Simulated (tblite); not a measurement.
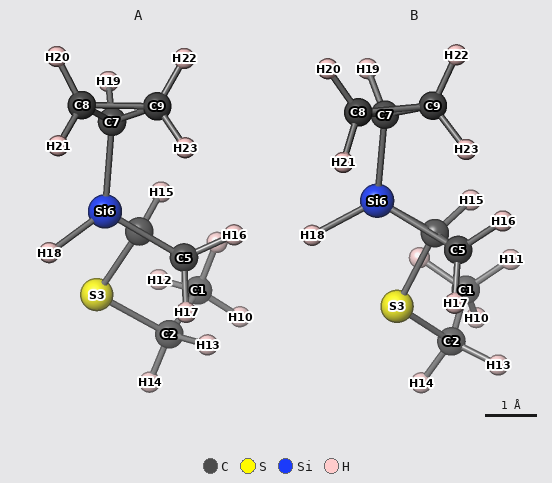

Two geometries of C₇H₁₄SSi, drawn at one scale. One is the start of a relaxation, the other its converged end. A ball-and-stick model, seen from a free direction.

Theory: tblite 0.8.0, GFN2-xTB geometry optimisation, gas phase. 

Which one is relaxed?

Answer. Structure A is the relaxed one. After 170 geometry steps the energy has fallen by 17.8 kcal/mol. The atom that moves furthest after the best rigid fit is an H atom (0.96 Å). By element the largest moves are H 0.96 Å, S 0.63 Å, C 0.45 Å, Si 0.33 Å. Near-neighbour distances that change, for instance: C–Si 1.837 → 1.890 Å, C–H 1.127 → 1.083 Å, C–C 1.505 → 1.537 Å, C–S 1.823 → 1.792 Å. Bond angles that change, for instance: C–S–C 112.8° → 100.7°, S–C–H 119.6° → 111.1°, S–C–Si 110.3° → 118.7°. Among other motions, torsion angles change about C–S by about 40°, C–Si by about 30°, C–C by about 20°. Cost: 1.7 s on 1 thread of Arm Neoverse V1, on a shared host.
